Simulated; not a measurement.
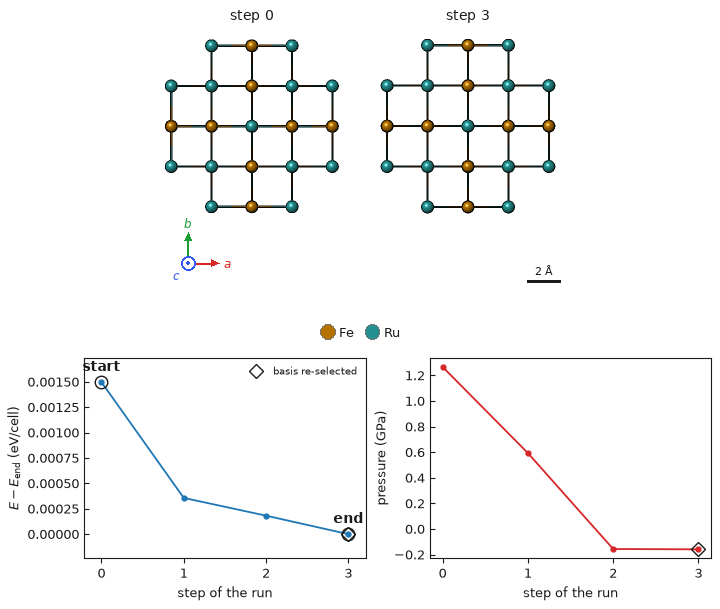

First and last geometry of a relaxation of crystalline FeRu (a generated structure, set up in Fm-3m) (coarse preliminary run), with the history of the run. Style: ball-and-stick. Shown: the conventional cell (4 times the calculation's cell), along the c axis. Lengths and directions refer to the drawn axes.

Computed with DFT PBE, scalar-relativistic, plane waves, PAW. Settings: plane-wave cutoff 420 eV; k-point mesh 6 × 6 × 6; occupations gaussian; smearing width 0.1 eV; collinear spin; cell and atoms relaxed; force threshold 0.04 eV/Å; at most 70 steps.

Read the history and describe the run.

It converged. The atoms keep their places relative to the cell (all moves are under 0.005 Å). The volume changes by +1.3 %, with a = b = c 4.897 → 4.919 Å (+0.4 %). Among the contacts that change: Fe–Ru 2.449 → 2.460 Å. The space group stays Fm-3m (No. 225). After 2 accepted moves (3 points after the start) the energy has fallen by 1.5 meV per cell of the calculation. All forces vanish by symmetry, so only the cell relaxes. Pressure: 1.27 GPa at the start and −0.16 GPa at the end. The SCF was repeated once at an unchanged geometry on a basis and grid sized afresh for the cell, which shifted the energy by 0.2 meV per cell of the calculation at most. The run took 3.6 s on 1 thread of Intel(R) Xeon(R) 6975P-C (Granite Rapids), with other jobs on the host, peak memory 0.34 GiB.
